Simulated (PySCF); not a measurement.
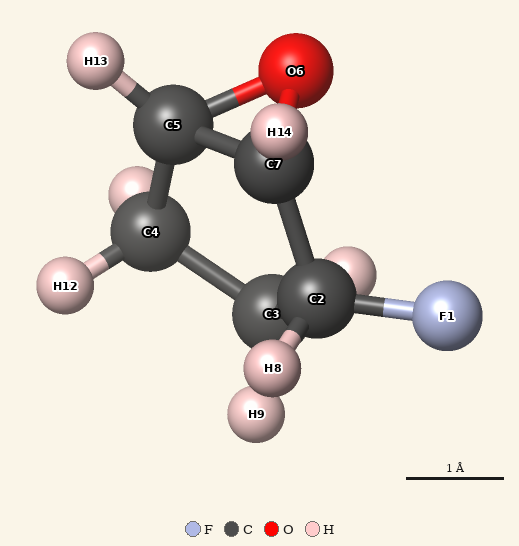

**Figure 1.** The input geometry (ball-and-stick view, seen at a tilt; atoms are numbered from 1 in the order of the input). Bond lengths as drawn: C–C 1.46 to 1.53 Å, C–F 1.37 Å, C–H 1.08 to 1.10 Å and C–O 1.40 Å.

**C$_{5}$H$_{7}$FO: excited-state calculation**

- system: C$_{5}$H$_{7}$FO, SMILES F[C@@H]1CC[C@@H]2O[C@H]12
- method: TDDFT revPBE/def2-SVPD, vertical, IEF-PCM dimethylsulfoxide (non-equilibrium linear response), core orbitals frozen in the response (PySCF 2.14.0)

The geometry comes from this level: GFN2-xTB. It belongs to a series of runs on one base structure; here: solvent dimethylsulfoxide; revPBE/def2-SVPD; 3 states; level_shift 0.3.

Input file
```
{"job": {"kind": "uv", "xc": "revPBE", "basis": "def2-SVPD", "solvent": "dimethylsulfoxide", "nstates": 3, "ntriplets": 0, "tda": false, "scf": {"level_shift": 0.3}}, "charge": 0, "multiplicity": 1}
F      0.382301    -0.168075    -2.412130
C      0.153757    -0.550432    -1.111530
C     -1.059851     0.175655    -0.516297
C     -0.799630     0.223469     0.995423
C      0.713712     0.266844     1.090194
O      1.325059     1.160836     0.209083
C      1.292885    -0.182241    -0.177959
H      0.030248    -1.641278    -1.133472
H     -1.997384    -0.313785    -0.769016
H     -1.066571     1.186341    -0.925172
H     -1.265033     1.091352     1.460195
H     -1.161515    -0.679197     1.490091
H      1.205409     0.117085     2.043329
H      2.245932    -0.687046    -0.264904
```

The first line tells a small driver script what to run in PySCF; the rest is the geometry in Å.

Command:
```bash
OMP_NUM_THREADS=1 python <driver script> task.json out
```

Output
```
final grid: 116456 points
cycle   1  E = -369.2905417316  dE =  9.428e-01  |g| = 7.869e-01  |ddm| = 5.259e+00
cycle   2  E = -369.2563086700  dE =  3.423e-02  |g| = 9.804e-01  |ddm| = 2.122e+00
cycle   3  E = -369.4029065068  dE = -1.466e-01  |g| = 2.578e-01  |ddm| = 7.045e-01
cycle   4  E = -369.4150552233  dE = -1.215e-02  |g| = 6.072e-02  |ddm| = 3.501e-01
cycle   5  E = -369.4158243092  dE = -7.691e-04  |g| = 1.117e-02  |ddm| = 1.133e-01
cycle   6  E = -369.4158569658  dE = -3.266e-05  |g| = 4.745e-03  |ddm| = 2.606e-02
cycle   7  E = -369.4158619219  dE = -4.956e-06  |g| = 1.530e-03  |ddm| = 1.252e-02
cycle   8  E = -369.4158624836  dE = -5.618e-07  |g| = 2.884e-04  |ddm| = 5.794e-03
cycle   9  E = -369.4158625323  dE = -4.864e-08  |g| = 1.072e-04  |ddm| = 2.251e-03
cycle  10  E = -369.4158625414  dE = -9.153e-09  |g| = 5.047e-05  |ddm| = 1.067e-03
cycle  11  E = -369.4158625435  dE = -2.078e-09  |g| = 2.316e-05  |ddm| = 5.210e-04
cycle  12  E = -369.4158625440  dE = -4.731e-10  |g| = 1.238e-05  |ddm| = 2.589e-04
level shift removed, Fock matrix diagonalised once more
converged SCF energy = -369.4158625440

Static polarisability (au): isotropic 79.290, principal 73.255 79.291 85.323

Singlet excitations
state   eV       nm        f      main configurations
  1   6.5320    189.8   0.00368   H->L 0.99
  2   6.7198    184.5   0.00574   H->L+1 0.99
  3   7.1357    173.8   0.04211   H->L+2 0.98
```

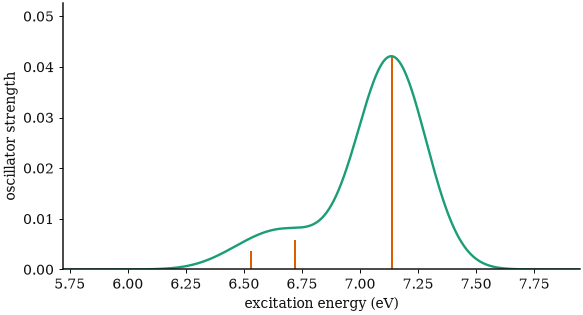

**Figure 2.** Computed excitations as sticks (degenerate states added up, dark ones marked on the axis), with a Gaussian envelope of 0.35 eV full width at half maximum, scaled to the tallest. Of the 3 states the lowest lies at 6.53 eV (f = 0.004); the strongest line is at 7.14 eV, or 174 nm (f = 0.042).

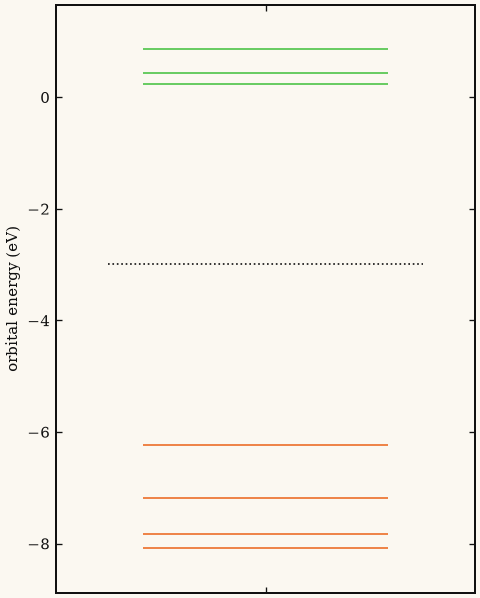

**Figure 3.** Orbital energies near the frontier; the dotted line parts filled from empty levels, and levels within 0.02 eV of each other stand side by side. Highest filled −6.23 eV, lowest empty 0.24 eV, 6.47 eV apart.

Summary

```tsv
quantity	value
outcome	converged
total energy	−369.415863 hartree
HOMO	−6.23 eV
LUMO	0.24 eV
dipole moment	3.99 D
mean polarisability	79.29 a.u.
lowest excitation	6.53 eV
hardware	1 CPU thread, shared host
wall time	21 s
peak memory	0.87 GiB
```

Remarks

Settings chosen away from the usual ones: solvent dimethylsulfoxide; revPBE/def2-SVPD; 3 states; level_shift 0.3.

Hardware used: one thread of Arm Neoverse V2. The machine was shared with other jobs.
